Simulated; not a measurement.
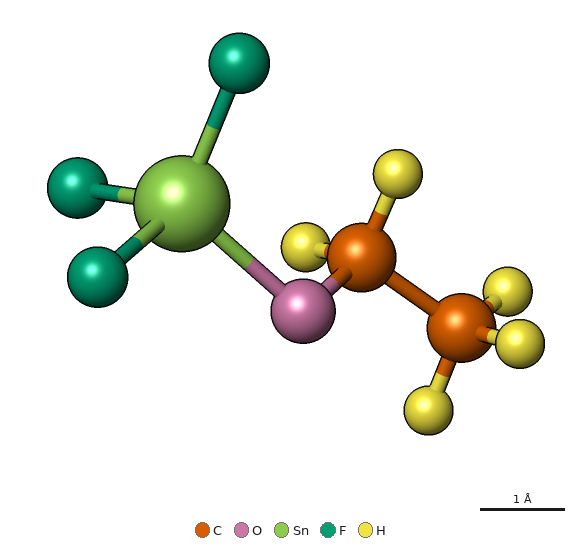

Starting structure of C₂H₅F₃OSn (coarse preliminary run). A ball-and-stick model, seen from a free direction.

The start comes from a force field.

These are results of an electronic-structure code, RKS PBE-D4/def2-SVP, not measurements.

The input:
```yaml
crystal:
  periodic: [false, false, false]
  atoms:
    - {symbol: C, position_ang: [0.085400, -0.838100, 1.894700]}
    - {symbol: C, position_ang: [0.254500, -0.409800, 0.427900]}
    - {symbol: O, position_ang: [-0.722300, 0.559700, 0.042600]}
    - {symbol: Sn, position_ang: [-0.278800, 1.035800, -1.855500]}
    - {symbol: F, position_ang: [-0.537400, -0.571900, -2.970900]}
    - {symbol: F, position_ang: [-1.640100, 2.378500, -2.426700]}
    - {symbol: F, position_ang: [1.472100, 1.738700, -2.036100]}
    - {symbol: H, position_ang: [-0.944100, -1.196900, 2.007100]}
    - {symbol: H, position_ang: [0.787500, -1.540400, 2.228100]}
    - {symbol: H, position_ang: [0.152100, 0.100400, 2.558200]}
    - {symbol: H, position_ang: [0.140100, -1.319400, -0.177500]}
    - {symbol: H, position_ang: [1.307900, 0.008300, 0.342100]}
basis:
  gaussian: {orbitals: def2-SVP}
hamiltonian: {xc: pbe, dispersion: d4}
relax: {f_tol: 0.03, max_steps: 200}
```

Command:
```bash
dft run in.yaml --threads 4 --pin off --events-out ev --progress --plain --max-ram 11315MiB
```

Predict the outcome.

Answer. F7 moves most after the best rigid fit: 0.24 Å. Largest moves by element: F 0.24 Å, H 0.21 Å, O 0.19 Å, C 0.16 Å, Sn 0.09 Å. Near-neighbour distances that change, for instance: Sn4–F6 1.996 → 1.932 Å, C1–H9 1.048 → 1.109 Å, Sn4–F7 1.895 → 1.941 Å, C1–H10 1.151 → 1.108 Å. Among the angles between lasting bonds that change: C2–O3–Sn4 105.4° → 117.5°, F5–Sn4–F7 111.7° → 106.0°, C1–C2–O3 111.8° → 107.1°. The energy falls by 0.365 eV in 6 geometry steps. Largest force component: 3.5 eV/Å at the start, 0.0073 eV/Å at the end. The run took 18 s on 4 threads of Arm Neoverse V1 (shared host).

Step by step:

```tsv
step	E − E(0), eV	largest force component, eV/Å
0	0.0000	3.4741
1	-0.3260	1.1599
2	-0.3558	0.2658
3	-0.3612	0.0894
4	-0.3642	0.0774
5	-0.3647	0.0436
6	-0.3648	0.0073
```

Final geometry:

```xyz
12

C     0.0072   -0.7738    1.9352
C     0.3699   -0.5099    0.4854
O    -0.5543    0.4826   -0.0096
Sn   -0.3550    1.0609   -1.8939
F    -0.5521   -0.4136   -3.1402
F    -1.6956    2.3887   -2.3106
F     1.3917    1.8302   -2.2450
H    -1.0320   -1.1492    2.0155
H     0.6906   -1.5333    2.3667
H     0.0904    0.1550    2.5335
H     0.2963   -1.4486   -0.1107
H     1.4197   -0.1441    0.4076
```

The end point in the same view:

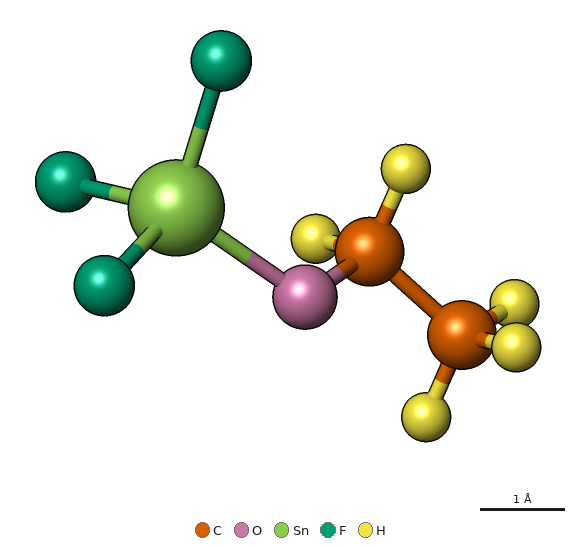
